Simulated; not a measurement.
# Structure of SiTe₂

SiTe₂ in the tetragonal space group P4₂/mnm, a = 6.484 Å and c = 4.022 Å. This is the relaxed structure, by r²SCAN.

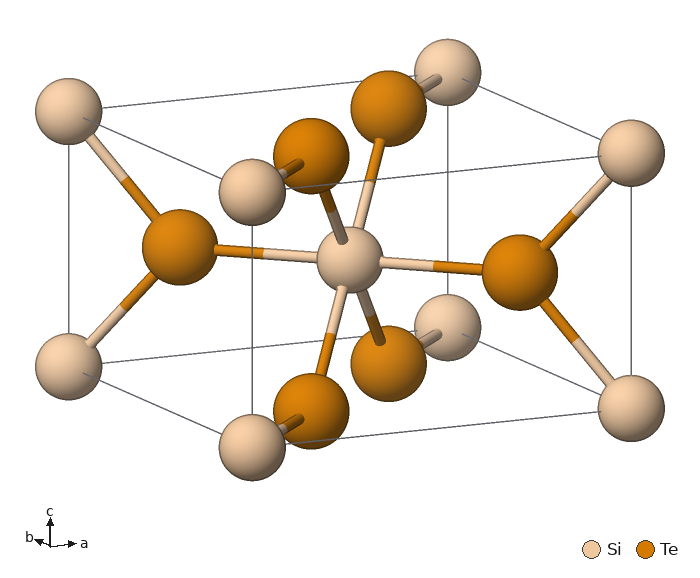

Thin lines mark the conventional cell.

Around each Si lie six Te, at the corners of an octahedron, 2.71–2.77 Å away. Around each Te lie three Si, 2.71–2.77 Å away. Taken together, the bonds run through the whole crystal in three dimensions.

The conventional cell holds 2 formula units in 169.1 Å³, which makes a density of 5.56 g/cm³. This arrangement was built for the calculation; it isn't taken from a measured crystal.

The run (cell relaxation, r2SCAN, SiTe2, 6 atoms, k-mesh 6×6×12, cutoff 500 eV) took 68 s on 8 threads of Arm Neoverse N1, shared host.
